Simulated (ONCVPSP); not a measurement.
# Gadolinium: generating and testing an ONCV potential

Do these settings give a usable potential? It is generated, then checked for transferability, scattering, ghosts and hardness.

Program: ONCVPSP 4.0.1.1 (patched build). Reference atom: LDA (Perdew-Wang 92), scalar-relativistic, spherical and spin-unpolarised. All values are calculated.

**1. The design**

The settings as typed:

| Property | Result |
| --- | --- |
| element | gadolinium (Gd, Z = 64) |
| type | optimised norm-conserving Vanderbilt (ONCV) |
| frozen core | [Kr] 4d10 |
| valence charge | 18 |
| reference configuration | 4f7 5s2 5p6 5d1 6s1 (charge +1) |
| partial waves | 5s+6s: rc 2.35 bohr, ncon 3, nbas 6, qcut 6.6 1/bohr, 2 projectors; 5p: rc 1.95 bohr, ncon 4, nbas 7, qcut 8.3 1/bohr, 2 projectors, debl 2.4 Ha; 5d: rc 2.20 bohr, ncon 3, nbas 7, qcut 4.9 1/bohr, 2 projectors, debl 2.2 Ha; 4f: rc 0.75 bohr, ncon 4, nbas 7, qcut 14.5 1/bohr, 2 projectors, debl 3.7 Ha |
| local potential | polynomial inside 0.65 bohr (lpopt 3, dvloc0 0 Ha) |
| core correction | Teter function, fcfact 3.75, rcfact 1.5 |

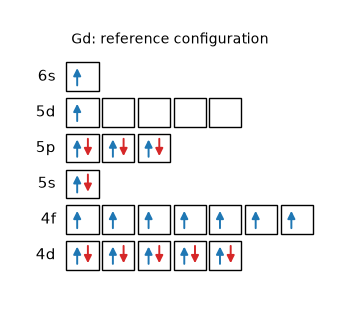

The outer shells as boxes. The arrows follow Hund's rule for the drawing; the calculation itself is spin-unpolarised.

The nodes and maxima of the atom's own shells, from an earlier all-electron run, set the scale for the radii.

All-electron outer shells of the reference configuration (LDA (PZ), scalar-relativistic, ld1.x):

| shell | level (eV) | outermost node (bohr) | outermost maximum (bohr) |
| --- | --- | --- | --- |
| 4d | -154.00 | 0.27 | 0.56 |
| 5s | -56.29 | 0.65 | 1.20 |
| 5p | -33.77 | 0.70 | 1.35 |
| 4f | -15.32 | – | 0.56 |
| 6s | -9.55 | 1.59 | 3.17 |
| 5d | -8.65 | 0.79 | 1.95 |
| 6p | -5.89 | 1.90 | 4.02 |

**2. Generating the potential**

The input, Gd.dat:

```
# ATOM AND REFERENCE CONFIGURATION
# atsym  z   nc   nv     iexc    psfile
  Gd 64.00    9    5  -001012      upf
#
#   n    l    f
    1    0    2.00
    2    0    2.00
    2    1    6.00
    3    0    2.00
    3    1    6.00
    3    2   10.00
    4    0    2.00
    4    1    6.00
    4    2   10.00
    4    3    7.00
    5    0    2.00
    5    1    6.00
    5    2    1.00
    6    0    1.00
#
# PSEUDOPOTENTIAL AND OPTIMIZATION
# lmax
    3
#
#   l,   rc,      ep,       ncon, nbas, qcut
    0    2.35    0.00    3    6    6.60
    1    1.95    0.00    4    7    8.30
    2    2.20    0.00    3    7    4.90
    3    0.75    0.00    4    7   14.50
#
# LOCAL POTENTIAL
# lloc, lpopt,  rc(5),   dvloc0
    4    3    0.65    0.00
#
# VANDERBILT-KLEINMAN-BYLANDER PROJECTORs
# l, nproj, debl
    0    2    1.90
    1    2    2.40
    2    2    2.20
    3    2    3.70
#
# MODEL CORE CHARGE
# icmod, fcfact, rcfact
    3    3.75    1.50
#
# LOG DERIVATIVE ANALYSIS
# epsh1, epsh2, depsh
   -4.00    5.00    0.02
#
# OUTPUT GRID
# rlmax, drl
    6.00    0.01
#
# TEST CONFIGURATIONS
# ncnf
    4
# nvcnf
#   n    l    f
    5
    4    3    7.00
    5    0    2.00
    5    1    6.00
    5    2    1.00
    6    0    2.00
#
    5
    4    3    7.00
    5    0    2.00
    5    1    6.00
    5    2    1.00
    6    0    0.00
#
    5
    4    3    7.00
    5    0    2.00
    5    1    6.00
    5    2    0.00
    6    0    0.00
#
    5
    4    3    7.00
    5    0    2.00
    5    1    6.00
    5    2    2.00
    6    0    0.00
#
```

Command:

```bash
$ oncvpsp.x < Gd.dat > Gd.out
```

What the program wrote to Gd.out (without the consistency checks and plot data):

```text
ONCVPSP  (Optimized Norm-Conservinng Vanderbilt PSeudopotential)
scalar-relativistic version 4.0.1.1, modified

#   n    l    f        energy (Ha)
    1    0    2.00    -1.8398201E+03
    2    0    2.00    -3.0401721E+02
    2    1    6.00    -2.7068340E+02
    3    0    2.00    -6.7562587E+01
    3    1    6.00    -5.7236504E+01
    3    2   10.00    -4.3575724E+01
    4    0    2.00    -1.3777768E+01
    4    1    6.00    -1.0371802E+01
    4    2   10.00    -5.6595485E+00
    4    3    7.00    -5.6322899E-01
    5    0    2.00    -2.0689895E+00
    5    1    6.00    -1.2411882E+00
    5    2    1.00    -3.1765592E-01
    6    0    1.00    -3.5074742E-01

Reference configufation results
  iterations    31
  all-electron total energy (Ha)   -1.12633143D+04

Begin loop to  construct optimized pseudo wave functions
and semi-local pseudopoentials for all angular momenta

Calculating optimized projector #   1

 for l=   0

    Fraction of norm inside rc  0.974819
    Optimizing pswf for qcut=   6.60 a_B^-1,  ecut=  21.78 Ha
    Residual kinetic energy error=  8.00D-08 Ha

    Energy error per electron        Cutoff
         Ha          eV             Ha
         0.01000     0.27211        7.49
         0.00100     0.02721       10.81
         0.00010     0.00272       13.22
         0.00001     0.00027       15.21

Calculating optimized projector #   2

 for l=   0

    Fraction of norm inside rc  0.116137
    Optimizing pswf for qcut=   6.60 a_B^-1,  ecut=  21.78 Ha
    Residual kinetic energy error=  4.92D-09 Ha

    Energy error per electron        Cutoff
         Ha          eV             Ha
         0.01000     0.27211        6.05
         0.00100     0.02721       10.64
         0.00010     0.00272       13.73
         0.00001     0.00027       16.20

   Wellstate for l =  1  n =  7
     eigenvalue =   1.1588
     asymptotic potential =   1.6588
     half-point radius =  4.0230

Calculating optimized projector #   1

 for l=   1

    Fraction of norm inside rc  0.790066
    Optimizing pswf for qcut=   8.31 a_B^-1,  ecut=  34.52 Ha
    Residual kinetic energy error=  6.66D-08 Ha

    Energy error per electron        Cutoff
         Ha          eV             Ha
         0.01000     0.27211       13.36
         0.00100     0.02721       19.08
         0.00010     0.00272       23.36
         0.00001     0.00027       26.92

Calculating optimized projector #   2

 for l=   1

    Fraction of norm inside rc  0.081894
    Optimizing pswf for qcut=   8.31 a_B^-1,  ecut=  34.52 Ha
    Residual kinetic energy error=  6.25D-08 Ha

    Energy error per electron        Cutoff
         Ha          eV             Ha
         0.01000     0.27211       12.62
         0.00100     0.02721       19.36
         0.00010     0.00272       24.27
         0.00001     0.00027       28.27

   Wellstate for l =  2  n =  7
     eigenvalue =   1.8823
     asymptotic potential =   2.3823
     half-point radius =  3.9899

Calculating optimized projector #   1

 for l=   2

    Fraction of norm inside rc  0.436800
    Optimizing pswf for qcut=   4.90 a_B^-1,  ecut=  12.01 Ha
    Residual kinetic energy error=  9.06D-06 Ha

    Energy error per electron        Cutoff
         Ha          eV             Ha
         0.01000     0.27211        6.20
         0.00100     0.02721        8.40
         0.00010     0.00272       10.31
         0.00001     0.00027       12.06

Calculating optimized projector #   2

 for l=   2

    Fraction of norm inside rc  0.125932
    Optimizing pswf for qcut=   4.90 a_B^-1,  ecut=  12.01 Ha
    Residual kinetic energy error=  1.53D-04 Ha

    Energy error per electron        Cutoff
         Ha          eV             Ha
         0.01000     0.27211        7.72
         0.00100     0.02721       10.26
         0.00010     0.00272       12.37
         0.00001     0.00027       19.25

   Wellstate for l =  3  n =  6
     eigenvalue =   3.1368
     asymptotic potential =   3.6368
     half-point radius =  2.6067

Calculating optimized projector #   1

 for l=   3

    Fraction of norm inside rc  0.500959
    Optimizing pswf for qcut=  14.50 a_B^-1,  ecut= 105.11 Ha
    Residual kinetic energy error=  1.38D-01 Ha

    Energy error per electron        Cutoff
         Ha          eV             Ha
         0.01000     0.27211      315.82
         0.00100     0.02721      371.48
         0.00010     0.00272      501.23

Calculating optimized projector #   2

 for l=   3

    Fraction of norm inside rc  0.042041
    Optimizing pswf for qcut=  14.50 a_B^-1,  ecut= 105.11 Ha
    Residual kinetic energy error=  2.87D-02 Ha

    Energy error per electron        Cutoff
         Ha          eV             Ha
         0.01000     0.27211      118.29
         0.00100     0.02721      208.01
         0.00010     0.00272      448.86
         0.00001     0.00027      578.67

Construct Vanderbilt / Kleinmman-Bylander projectors

B matrix Hermiticity error, ll=   0
   1   2    1.6351E-04

  Orthonormal projector coefficients  2.2211E+01  1.3133E+00

B matrix Hermiticity error, ll=   1
   1   2   -2.4046E-04

  Orthonormal projector coefficients  1.6929E+01  1.1620E+00

B matrix Hermiticity error, ll=   2
   1   2   -1.4348E-04

  Orthonormal projector coefficients  9.9735E+00  6.3599E-01

B matrix Hermiticity error, ll=   3
   1   2   -7.7116E-04

  Orthonormal projector coefficients -6.8828E+01 -1.7075E+01

Model core correction analysis
  based on d2Exc/dn_idn_j

d2excae - all-electron derivatives

   -1.972870D-02   -1.218847D-02   -9.356833D-03   -3.766819D-03
   -1.533652D-03
   -1.218829D-02   -2.360389D-02   -2.106019D-02   -9.637563D-03
   -2.387177D-03
   -9.356684D-03   -2.106018D-02   -2.128887D-02   -1.321587D-02
   -4.263466D-03
   -3.766668D-03   -9.637443D-03   -1.321543D-02   -1.965046D-02
   -1.863165D-02
   -1.533380D-03   -2.386984D-03   -4.262339D-03   -1.861639D-02
   -3.230314D-02

d2excps - pseudofunction derivatives with no core correction

   -5.112099D-02   -2.342045D-02   -1.310787D-02   -4.401641D-03
   -2.684971D-03
   -2.342092D-02   -2.543709D-02   -2.225624D-02   -9.955911D-03
   -2.677129D-03
   -1.310788D-02   -2.225616D-02   -2.355656D-02   -1.401210D-02
   -4.371225D-03
   -4.401529D-03   -9.955784D-03   -1.401170D-02   -1.993334D-02
   -1.866711D-02
   -2.684791D-03   -2.676951D-03   -4.370103D-03   -1.865185D-02
   -3.233575D-02

rms 2nd derivative error    7.162440E-03

rmatch, rhocmatch    0.9206   11.4582

Teter function model core charge with specified parameters

d2excps - pseudofunction derivatives with core correction

   -3.458941D-02   -1.643265D-02   -9.903954D-03   -3.711637D-03
   -1.995510D-03
   -1.643270D-02   -1.962075D-02   -1.839164D-02   -8.924838D-03
   -2.212908D-03
   -9.903865D-03   -1.839151D-02   -2.043294D-02   -1.308751D-02
   -4.113093D-03
   -3.711491D-03   -8.924637D-03   -1.308704D-02   -1.961727D-02
   -1.860604D-02
   -1.995252D-03   -2.212696D-03   -4.111961D-03   -1.859078D-02
   -3.228926D-02

rms 2nd derivative error    3.405283E-03

Pseudoatom total energy -111.290994

Diagnostic tests using Vanderbilt-Kleinman-Bylander pseudopotentials
  1 or more projectors used as specified by nproj input data

   l    rcore       rmatch      e in        delta e   norm test  slope test

   0   2.3546771   2.4261702  -2.0689895   0.0000006   1.0001395   1.0001289
   0   2.3546771   2.4261702  -0.3507474   0.0000017   1.0000251   1.0000154

   1   1.9561131   2.0155050  -1.2411882  -0.0000024   1.0001024   1.0001138
   1   1.9561131   2.0155050   1.1588119   0.0000309   1.0002641   1.0002641

   2   2.2047207   2.2716608  -0.3176559  -0.0000030   1.0000241   0.9999706
   2   2.2047207   2.2716608   1.8823441   0.0000329   1.0003970   1.0003970

   3   0.7511334   0.7739394  -0.5632290   0.0003445   1.0003552   1.0000973
   3   0.7511334   0.7739394   3.1367710  -0.0000613   1.0009246   1.0009246

 Testing for bound ghosts
   n   l    E NL Schr. Eq   E Basis Diag.   E Cutoff

       0                      -18.510283     23.34  WARNING - GHOST(-)
   1   0       -2.068989       -2.068814     23.34
   2   0       -0.350746       -0.341515     23.34

       1                       -7.485795     58.27  WARNING - GHOST(-)
   2   1       -1.241191       -1.241159     58.27

   3   2       -0.317659       -0.313939     52.93

   4   3       -0.562885       -0.512072    523.50

 Testing for highly-localized positive-energy ghosts
       l    <radius>/rc     E Basis Diag.   E Cutoff

       2        0.258234        2.712213     52.93  WARNING - GHOST(+)

Test configuration 0

   n   l     f        eae           eps        diff
   1   0  2.0000-1839.82009663
   2   0  2.0000 -304.01721131
   2   1  6.0000 -270.68339737
   3   0  2.0000  -67.56258686
   3   1  6.0000  -57.23650401
   3   2 10.0000  -43.57572353
   4   0  2.0000  -13.77776827
   4   1  6.0000  -10.37180183
   4   2 10.0000   -5.65954852
   4   3  7.0000   -0.56322899   -0.56288454    3.44D-04
   5   0  2.0000   -2.06898949   -2.06898892    5.70D-07
   5   1  6.0000   -1.24118815   -1.24119053   -2.38D-06
   5   2  1.0000   -0.31765592   -0.31765895   -3.03D-06
   6   0  1.0000   -0.35074742   -0.35074573    1.69D-06

    Total energies and differences
      AE_ref= -1.12633143D+04  AE_tst= -1.12633143D+04  dif=  0.00D+00
      PS_ref= -1.11290994D+02  PS_tst= -1.11290994D+02  dif= -2.98D-13
      PSP excitation error=  2.98D-13

Test configuration 1

   n   l     f        eae           eps        diff
   1   0  2.0000-1839.58252182
   2   0  2.0000 -303.78076381
   2   1  6.0000 -270.44687651
   3   0  2.0000  -67.32651584
   3   1  6.0000  -57.00042474
   3   2 10.0000  -43.33965182
   4   0  2.0000  -13.54158112
   4   1  6.0000  -10.13558318
   4   2 10.0000   -5.42331933
   4   3  7.0000   -0.32718721   -0.32585486    1.33D-03
   5   0  2.0000   -1.83279026   -1.83263111    1.59D-04
   5   1  6.0000   -1.00566899   -1.00576973   -1.01D-04
   5   2  1.0000   -0.09886336   -0.09894486   -8.15D-05
   6   0  2.0000   -0.15689338   -0.15687505    1.83D-05

    Total energies and differences
      AE_ref= -1.12633143D+04  AE_tst= -1.12635660D+04  dif= -2.52D-01
      PS_ref= -1.11290994D+02  PS_tst= -1.11542778D+02  dif= -2.52D-01
      PSP excitation error=  5.48D-05

Test configuration 2

   n   l     f        eae           eps        diff
   1   0  2.0000-1840.09721170
   2   0  2.0000 -304.29259313
   2   1  6.0000 -270.95890160
   3   0  2.0000  -67.83707025
   3   1  6.0000  -57.51100440
   3   2 10.0000  -43.85025930
   4   0  2.0000  -14.05243533
   4   1  6.0000  -10.64653880
   4   2 10.0000   -5.93433578
   4   3  7.0000   -0.83755099   -0.83870722   -1.16D-03
   5   0  2.0000   -2.34336610   -2.34359962   -2.34D-04
   5   1  6.0000   -1.51360739   -1.51349076    1.17D-04
   5   2  1.0000   -0.56611276   -0.56598347    1.29D-04

    Total energies and differences
      AE_ref= -1.12633143D+04  AE_tst= -1.12628597D+04  dif=  4.55D-01
      PS_ref= -1.11290994D+02  PS_tst= -1.10836247D+02  dif=  4.55D-01
      PSP excitation error= -1.34D-04

Test configuration 3

   n   l     f        eae           eps        diff
   1   0  2.0000-1840.51422000
   2   0  2.0000 -304.71159954
   2   1  6.0000 -271.37796884
   3   0  2.0000  -68.25138232
   3   1  6.0000  -57.92537975
   3   2 10.0000  -44.26542589
   4   0  2.0000  -14.46681500
   4   1  6.0000  -11.06125322
   4   2 10.0000   -6.34962866
   4   3  7.0000   -1.25075245   -1.24869429    2.06D-03
   5   0  2.0000   -2.75414302   -2.75366960    4.73D-04
   5   1  6.0000   -1.91361833   -1.91412638   -5.08D-04

    Total energies and differences
      AE_ref= -1.12633143D+04  AE_tst= -1.12621231D+04  dif=  1.19D+00
      PS_ref= -1.11290994D+02  PS_tst= -1.10099393D+02  dif=  1.19D+00
      PSP excitation error= -3.64D-04

Test configuration 4

   n   l     f        eae           eps        diff
   1   0  2.0000-1839.74875708
   2   0  2.0000 -303.94289078
   2   1  6.0000 -270.60917972
   3   0  2.0000  -67.48988334
   3   1  6.0000  -57.16378211
   3   2 10.0000  -43.50260744
   4   0  2.0000  -13.70458508
   4   1  6.0000  -10.29839608
   4   2 10.0000   -5.58567656
   4   3  7.0000   -0.48953299   -0.49263514   -3.10D-03
   5   0  2.0000   -1.99455959   -1.99568035   -1.12D-03
   5   1  6.0000   -1.17126884   -1.17099818    2.71D-04
   5   2  2.0000   -0.26954460   -0.26933201    2.13D-04

    Total energies and differences
      AE_ref= -1.12633143D+04  AE_tst= -1.12632722D+04  dif=  4.21D-02
      PS_ref= -1.11290994D+02  PS_tst= -1.11248633D+02  dif=  4.24D-02
      PSP excitation error= -3.01D-04
```

Wall time 7.9 s (1 thread of Neoverse-N1, shared host).

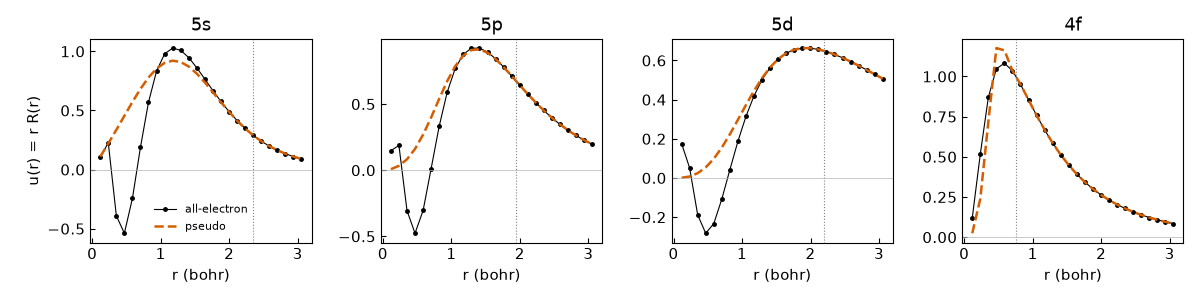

All-electron and pseudo partial waves (5s, 5p, 5d, 4f), with the matching radii dotted. The curves join 26 sampled radii, too few to resolve the innermost nodes.

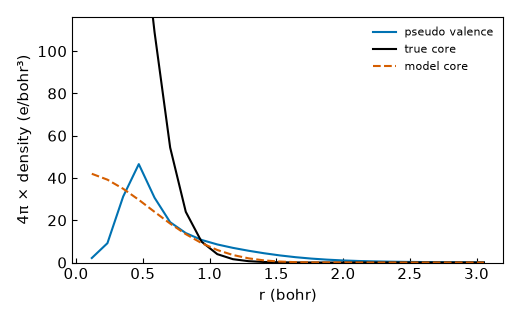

Valence density, true core and model core. The true core is left out near the nucleus, where the program caps it.

**3. The configuration tests of the same run**

Excitation and ionisation energies from 4f7 5s2 5p6 5d1 6s1, with the error of the potential.

```csv
valence configuration,charge,ΔE all-electron (eV),error AE − PS (meV)
4f7 5s2 5p6 5d1 6s2,0,-6.850,+1.5
4f7 5s2 5p6 5d1 6s0,+2,12.371,-3.6
4f7 5s2 5p6 5d0 6s0,+3,32.415,-9.9
4f7 5s2 5p6 5d2 6s0,+1,1.145,-8.2
```

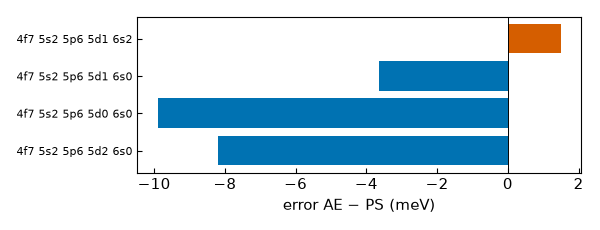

Error of the potential in each test configuration.

**4. Does it scatter like the atom?**

Taken from the files of the generation run. The phase is arctan(r·R′/R) of the radial function R, unwrapped, with energies in Ha. A pole is an energy at which the radial function vanishes at the test radius. The pseudo phase is shifted by a multiple of π to meet the all-electron one at the reference energy. Levels narrower than the energy grid can be missing from the poles. The last column is the largest difference on the grid between −0.5 and +0.5 Ha.

| channel | radius (bohr) | reference (Ha) | poles AE | poles PS | window around the reference with phases within 0.05 rad (Ha) | largest difference near zero (rad) |
| --- | --- | --- | --- | --- | --- | --- |
| s | 2.38 | -0.35 | -1.94, 2.56 | -1.94, 2.46, 4.88 | below 3.3 | 0.001 |
| p | 1.98 | -1.24 | -0.42 | -0.42 | the whole range | 0.000 |
| d | 2.23 | -0.32 | 0.75 | 0.75, 2.72 | below 2.5 | 0.000 |
| f | 0.76 | -0.56 | none | none | the whole range | 0.000 |

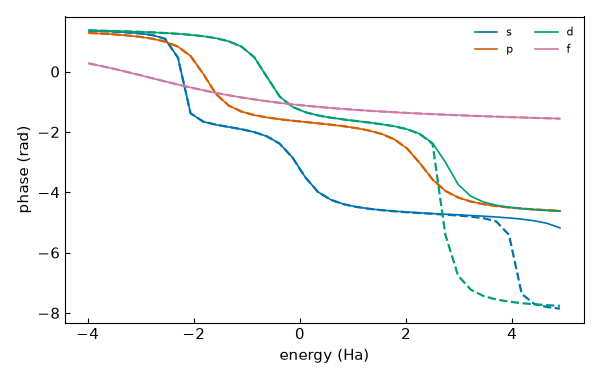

All-electron (solid) and pseudo (dashed) phases against energy.

**5. Convergence and ghost test**

From the same output: the cutoffs (Ha) at which the residual kinetic energy of the hardest occupied pseudo-wave falls to 1 and 0.1 mHa per electron are 371 Ha and 501 Ha.

The program's own ghost test: GHOST(-) flagged for s at -503.7 eV, p at -203.7 eV; GHOST(+) flagged for d at 73.8 eV.

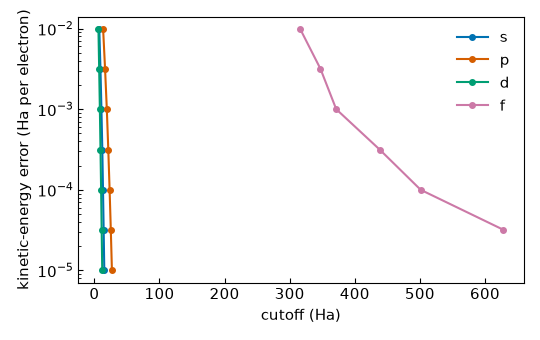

Convergence profile of the first projector's wave in each channel.

**6. Summary of results**

| quantity | value |
| --- | --- |
| cutoffs for 1 and 0.1 mHa per electron, occupied waves | 371 Ha and 501 Ha |
| bound ghosts | s at -503.69 eV, p at -203.70 eV |
| GHOST(+) flags | d at 74 eV |
| largest test error (AE − PS) | -9.9 meV, for 4f7 5s2 5p6 5d0 6s0 |
| largest phase difference near zero energy, channels read | 0.001 rad |
| rms error of d²Exc/dn², without and with the model core | 7.16 and 3.41 mHa |

**Reading.** It has a bound ghost (s, p), a state that the atom doesn't have, and that rules the file out. By total energies transferability is good: the largest error is 9.9 meV on 32.4 eV, for 4f7 5s2 5p6 5d0 6s0. Atomic tests can pass in spite of a ghost, since they solve only for the levels asked. It counts as very hard, with 371 Ha needed at the looser tolerance. At the looser tolerance the 4f wave is the slowest; 5p needs 19 Ha. Near zero energy the phases of the channels with partial waves agree within 0.001 rad. The program also flags highly localised states, GHOST(+) (d). These are tests on the free atom; a crystal test is still owed.
